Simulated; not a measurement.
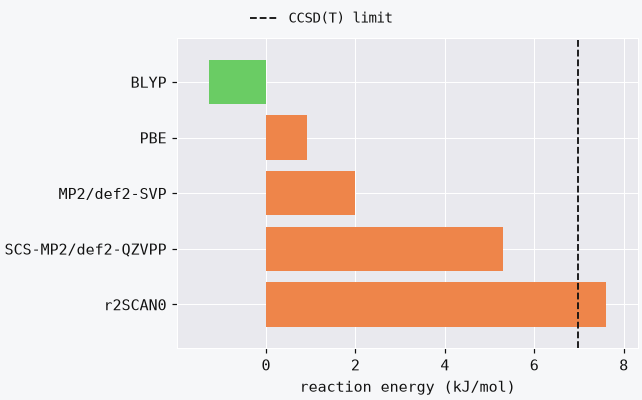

Electronic reaction energy of LiBr ([Li][Br]) + CH₆InNO ([CH3][In]([NH2])[OH]) → LiHO ([Li][OH]) + CH₅BrInN ([CH3][In]([NH2])[Br]) (SMILES in brackets) at several levels (functionals in def2-TZVPP unless a basis is named), isolated molecules at PBE0-D4 triple-zeta geometries, minima by their frequencies, no zero-point or thermal terms. The line is frozen-core CCSD(T) at the basis limit (MP2 extrapolated from triple and quadruple zeta, plus CCSD(T) less MP2 in a smaller set). The distance of MP2/def2-SVP and SCS-MP2/def2-QZVPP to the limit includes basis error. Core potentials past Kr.

**What do zero-point energy and temperature add?**

Zero-point change −0.3 kJ/mol; at 298.15 K and 1 bar the CCSD(T) limit plus thermal terms gives an enthalpy of reaction of 7.6 and a free energy of 10.0 kJ/mol (harmonic PBE0-D4 modes, ideal gas).

**Give the values.**

| level | kJ/mol | less CCSD(T) limit |
| --- | --- | --- |
| BLYP | −1.3 | −8.2 |
| PBE | 0.9 | −6.1 |
| MP2/def2-SVP | 2.0 | −5.0 |
| SCS-MP2/def2-QZVPP | 5.3 | −1.7 |
| r2SCAN0 | 7.6 | 0.6 |
| CCSD(T) limit | 7.0 | 0.0 |

Known limits of this run: no scalar relativity up to krypton; outer-core shells are correlated without core-valence functions, which makes the correlated values less sure; spin-orbit coupling is left out, and with In it can shift these values.
